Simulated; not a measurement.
# Infrared and Raman lines of AlGa₃N₄

AlGa₃N₄ (space group P3m1, No. 156); a = 3.165 Å and c = 10.283 Å. Zone-centre modes computed with PBEsol by linear response (a plane-wave cutoff of 420 eV and 9 × 9 × 4 k-points), at the computed lattice constants. Each line is drawn with a width of 8 cm⁻¹, chosen for the plot; the lines are those of transverse modes, and the longitudinal ones of polar modes lie higher.

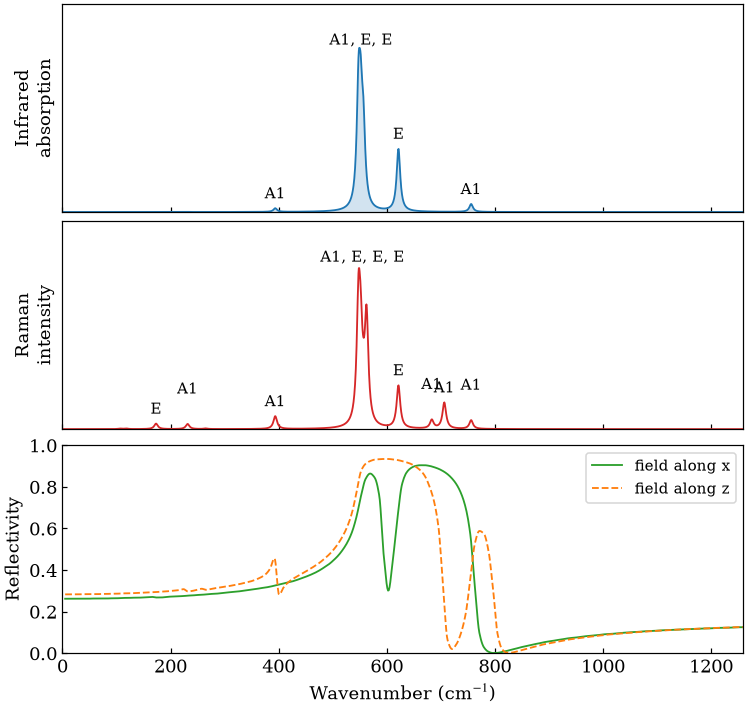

Of the 24 modes at the zone centre three are acoustic. The other 21 lie at 14 frequencies. In the infrared spectrum the A1 mode at 547.7 cm⁻¹ is the strongest. The strongest Raman line is the A1 one at 547.7 cm⁻¹. The crystal lacks a centre of inversion, which lets modes appear in both spectra: 394, 548, 552 and 557 cm⁻¹ among others. With the field along x more than 80 % of the light is reflected from about 555 to 580 cm⁻¹ and from about 625 to 730 cm⁻¹: reststrahlen bands. The reflectivity treats each mode as an oscillator whose damping is assumed to be 2 % of its frequency.

| frequency (cm⁻¹) | modes | symmetry | infrared (strongest = 100) | Raman (strongest = 100) |
| --- | --- | --- | --- | --- |
| 106.4 | 2 | E | 0 | 0.4 |
| 117.5 | 2 | E | 0 | 0.5 |
| 173.1 | 2 | E | 0.1 | 4.8 |
| 231.5 | 1 | A1 | 0.1 | 4.4 |
| 264.7 | 1 | A1 | 0.1 | 0.5 |
| 393.6 | 1 | A1 | 3.4 | 11 |
| 547.7 | 1 | A1 | 100 | 100 |
| 551.7 | 2 | E | 74 | 58 |
| 556.7 | 2 | E | 63 | 12 |
| 562.5 | 2 | E | 0.6 | 90 |
| 621.5 | 2 | E | 59 | 37 |
| 683.2 | 1 | A1 | 0 | 7.4 |
| 706.3 | 1 | A1 | 0 | 23 |
| 756.0 | 1 | A1 | 7.4 | 7.5 |

This is a hypothetical crystal: its structure was drawn up for calculations, not measured.

Run time: 6.2 min on 8 threads of Intel Xeon Platinum 8259CL at 2.50GHz (Skylake/Cascade Lake), shared host (DFPT phonons and Raman tensors, PBEsol, AlGa3N4, 8 atoms, k-mesh 9×9×4, cutoff 420 eV).
